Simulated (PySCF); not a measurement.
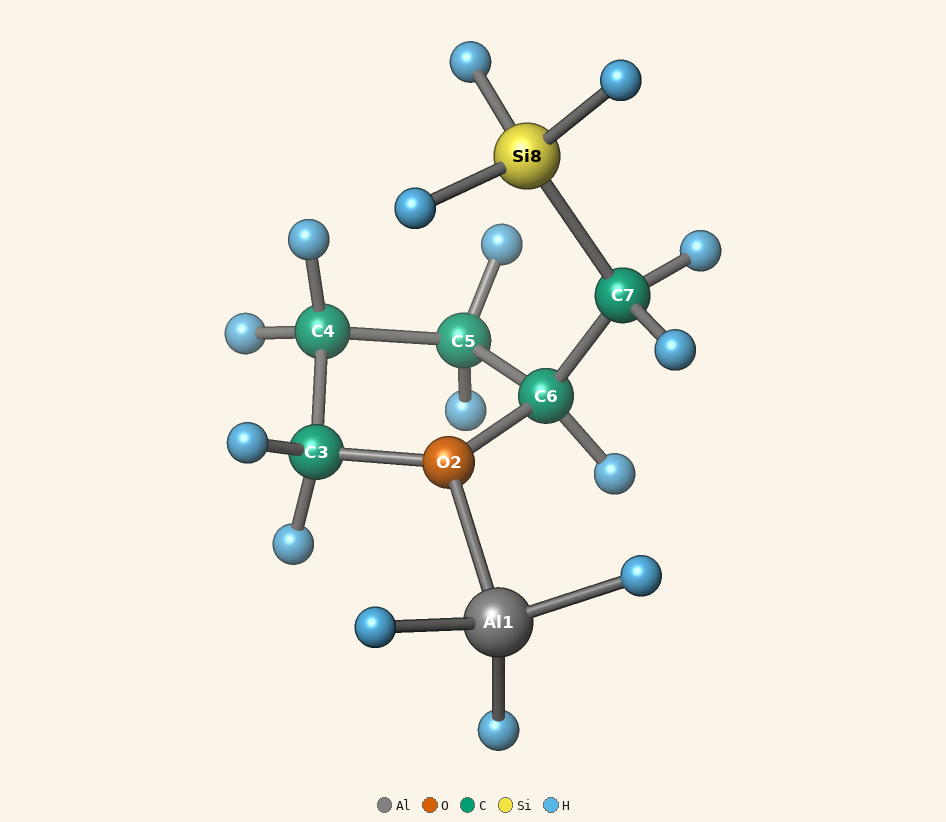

Atoms fade into the background with distance from the viewer. The geometry was computed by an optimisation with PBE0-D3(BJ)/def2-SVP. No frequency run is at hand to confirm it as a minimum.

What is the conformation of the ring O2–C3–C4–C5–C6?

Answer. It is an envelope, with C4 as the flap. The Cremer–Pople amplitude Q is 0.36 Å.

Give the torsion angles round the ring, beginning with the bond from its second to its third atom.

Answer. 35°, −35°, 22°, 0°, −22°.

Timing: the PBE0-D3(BJ)/def2-SVP geometry optimisation behind this (23 atoms in its input) needed 12 min on one thread of Arm Neoverse N1, with a peak memory of 0.93 GiB. The host was shared, so the time is rough.
